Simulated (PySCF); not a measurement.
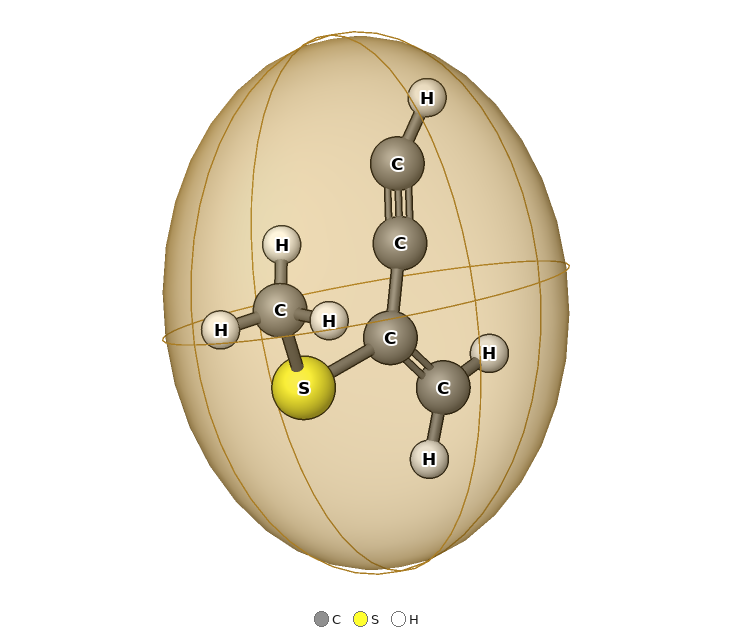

The ellipsoid shows the static dipole polarisability: its half-axes are proportional to the principal values. Geometry: a frame of a GFN2-xTB molecular-dynamics simulation, not a minimum. Method: PBE0/def2-SVPD (PySCF 2.14.0).

Give the principal values, the mean and the anisotropy.

Answer. Principal values 55.5, 89.8, 98.2 bohr³; mean 81.2 bohr³ (12.03 Å³); anisotropy 39.2 bohr³, so the longest axis is 1.77 times the shortest.

Cost: the TDDFT PBE0/def2-SVPD run behind this (12 atoms in its input) took 15 s (wall time) on one thread of Arm Neoverse V1, with a peak memory of 0.76 GiB. The host was shared, so the time is rough.
